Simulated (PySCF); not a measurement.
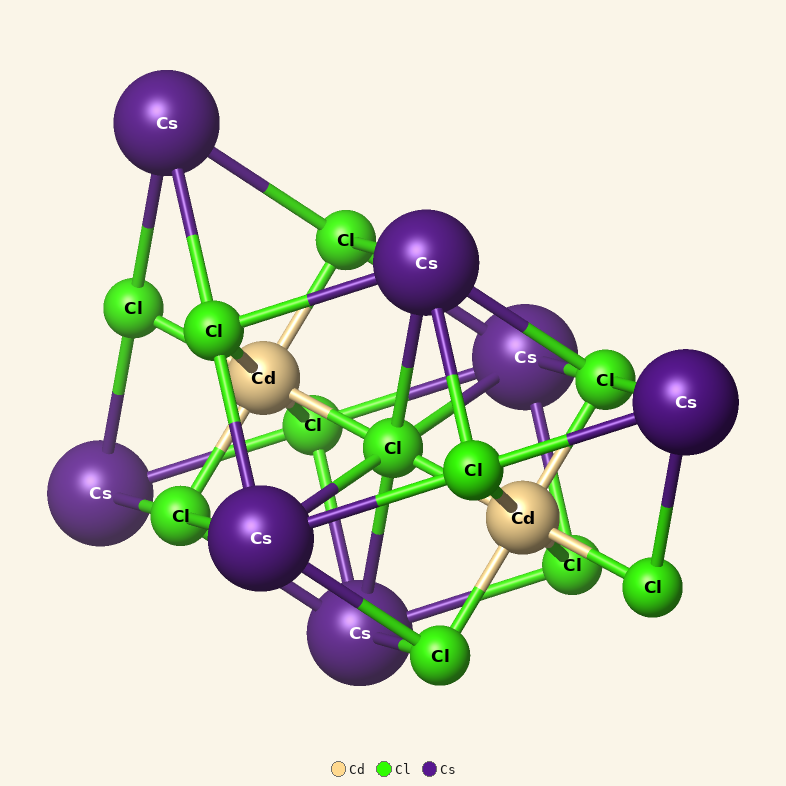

(Drawn from a calculation with PySCF.)

The picture shows a molecular structure as a ball-and-stick model.

Geometry: a fixed input geometry, not necessarily a minimum.

Description:

Formula Cd₂Cs₇Cl₁₁. Coordination, clear cases only: 2 Cd octahedral; 1 Cl octahedral; 1 Cl T-shaped; 1 Cl bent; 2 Cl trigonal pyramidal; 3 Cs trigonal pyramidal.

Cost: the TDDFT PBE/def2-SVP run behind this (20 atoms in its input) took 2 min of wall time on one thread of Intel Xeon 6975P-C, with a peak memory of 0.66 GiB. The host was shared, so the time is rough.
